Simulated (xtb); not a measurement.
# Energy and gradient calculation, with input and output: C$_{3}$H$_{4}$FN

C$_{3}$H$_{4}$FN, computed with GFN-FF (xtb 6.7.1).

The geometry comes from this level: GFN2-xTB.

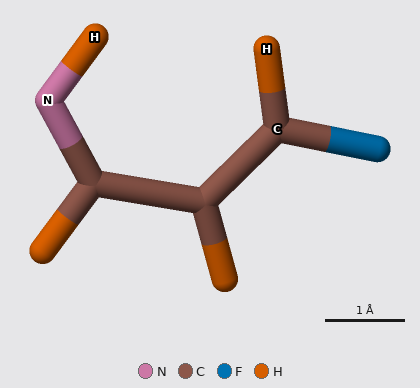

**Figure 1.** The input geometry (stick view, seen at a tilt). Bond lengths as drawn: C–C 1.33 to 1.46 Å, C–F 1.33 Å, C–H 1.08 to 1.09 Å, C–N 1.26 Å and H–N 1.02 Å.

### Key numbers

- outcome: converged
- total energy: −1.553739 hartree
- dispersion energy: −0.003209 hartree
- largest force: 1.974 eV/Å
- dipole moment: 1.42 D
- hardware: 1 thread of Intel Xeon (Sapphire Rapids), 64 GiB of memory available, shared host
- peak memory: 0.068 GiB

### Input (start.xyz)
```
9
C3H4FN
N      0.83207000     1.27194000    -1.11082000
C      0.99922000     0.11914000    -0.63483000
C      0.13565000    -0.65442000     0.25720000
C     -1.03978000    -0.22639000     0.70181000
F     -1.79753000    -0.96529000     1.51547000
H     -0.02900000     1.74242000    -0.83850000
H      1.91945000    -0.38022000    -0.92543000
H      0.48905000    -1.62878000     0.56149000
H     -1.50912000     0.72160000     0.47361000
```

### File .CHRG
```
0
```

### File .UHF
```
0
```

Launched with:
```bash
xtb start.xyz --gfnff --grad --parallel 1 > start.out 2> xtb.err
```

### Log
```
* xtb version 6.7.1
   ID    Z sym.   atoms
    1    7 N      1
    2    6 C      2-4
    3    9 F      5
    4    1 H      6-9

           -------------------------------------------------
          |                Calculation Setup                |
           -------------------------------------------------

          program call               : xtb start.xyz --gfnff --grad --parallel 1
          coordinate file            : start.xyz
          omp threads                :                     1

          charge from .CHRG file: 0

          ==================== Thresholds ====================
          CN  :   150.00000
          rep :   500.00000
          disp:  2500.00000
          HB1 :   250.00000
          HB2 :   450.00000

          Pauling EN used:
          Z : 1  EN :  2.20
          Z : 6  EN :  2.55
          Z : 7  EN :  3.04
          Z : 9  EN :  3.98
          electric field strengths (au): 0.000

           -------------------------------------------------
          |           Force Field Initialization            |
           -------------------------------------------------

          distances ...
          ----------------------------------------
          generating topology and atomic info file ...
          pair mat ...
          computing topology distances matrix with Floyd-Warshall algo ...
          making topology EEQ charges ...
          #fragments for EEQ constrain: 1
          ----------------------------------------
          generating topology and atomic info file ...
          pair mat ...
          computing topology distances matrix with Floyd-Warshall algo ...
          making topology EEQ charges ...
          #fragments for EEQ constrain: 1
          rings ...
          # BATM   32
          # H in HB   4

  atom   neighbors  erfCN metchar sp-hybrid imet pi  qest     coordinates
    1  N       2    1.92   0.00         2    0    1  -0.275    1.572384    2.403618   -2.099146
    2  C       3    2.79   0.00         2    0    1   0.052    1.888252    0.225142   -1.199655
    3  C       3    2.79   0.00         2    0    1  -0.010    0.256341   -1.236675    0.486038
    4  C       3    2.79   0.00         2    0    1   0.084   -1.964899   -0.427815    1.326229
    5  F       1    0.98   0.00         0    0    1  -0.271   -3.396839   -1.824134    2.863823
    6  H       1    0.98   0.00         0    0    0   0.181   -0.054802    3.292697   -1.584535
    7  H       1    0.97   0.00         0    0    0   0.077    3.627235   -0.718512   -1.748809
    8  H       1    0.97   0.00         0    0    0   0.082    0.924171   -3.077948    1.061062
    9  H       1    0.97   0.00         0    0    0   0.079   -2.851823    1.363626    0.894993

          #atoms :   9
          #bonds :   8
          #angl  :   10
          #tors  :   13
          #nmol  :   1
          #optfrag :   1
           -------------------------------------------------
          |                   G F N - F F                   |
          |          A general generic force-field          |
          |                  Version 1.0.3                  |
           -------------------------------------------------
          Number of HB bonds (bound hydrogen)     186
          Number of HB bonds (unbound hydrogen)   54
          Number of XB bonds                      0

 E+G (total)                   0 d,  0 h,  0 min,  0.000 sec
 distance/D3 list               ...        0 min,  0.000 sec (  0.885%)
 non bonded repulsion           ...        0 min,  0.000 sec ( 14.344%)
 dCN                            ...        0 min,  0.000 sec (  3.734%)
 EEQ energy and q               ...        0 min,  0.000 sec (  7.980%)
 D3                             ...        0 min,  0.000 sec ( 11.389%)
 EEQ gradient                   ...        0 min,  0.000 sec (  2.562%)
 bonds                          ...        0 min,  0.000 sec (  8.564%)
 bend and torsion               ...        0 min,  0.000 sec ( 10.632%)
 bonded ATM                     ...        0 min,  0.000 sec (  5.407%)
 HB/XB (incl list setup)        ...        0 min,  0.000 sec ( 29.309%)

         :::::::::::::::::::::::::::::::::::::::::::::::::::::
         ::                     SUMMARY                     ::
         :::::::::::::::::::::::::::::::::::::::::::::::::::::
         :: total energy              -1.553738740165 Eh    ::
         :: gradient norm              0.058979407694 Eh/a0 ::
         ::.................................................::
         :: bond energy               -1.594473893294 Eh    ::
         :: angle energy               0.004569205819 Eh    ::
         :: torsion energy             0.000003437068 Eh    ::
         :: repulsion energy           0.084262631237 Eh    ::
         :: electrostat energy        -0.045222689716 Eh    ::
         :: dispersion energy         -0.003208986811 Eh    ::
         :: HB energy                 -0.000043734316 Eh    ::
         :: XB energy                  0.000000000000 Eh    ::
         :: bonded atm energy          0.000375289848 Eh    ::
         :: external energy            0.000000000000 Eh    ::
         :: add. restraining           0.000000000000 Eh    ::
         :: total charge               0.000000000000 e     ::
         :::::::::::::::::::::::::::::::::::::::::::::::::::::

           -------------------------------------------------
          |                Property Printout                |
           -------------------------------------------------

molecular dipole:
                 x           y           z       tot (Debye)
 q only:        0.458       0.091      -0.308       1.421

           -------------------------------------------------
          | TOTAL ENERGY               -1.553738740165 Eh   |
          | GRADIENT NORM               0.058979407694 Eh/α |
           -------------------------------------------------
########################################################################
[WARNING] Runtime exception occurred
-1- gfnff_setup: Could not read topology file.
########################################################################

------------------------------------------------------------------------
------------------------------------------------------------------------
 total:
 *  cpu-time:     0 d,  0 h,  0 min,  0.002 sec
 * ratio c/w:     0.999 speedup
 SCF:
 *  cpu-time:     0 d,  0 h,  0 min,  0.000 sec
 * ratio c/w:     0.996 speedup
```

### Standard error
```
normal termination of xtb
```
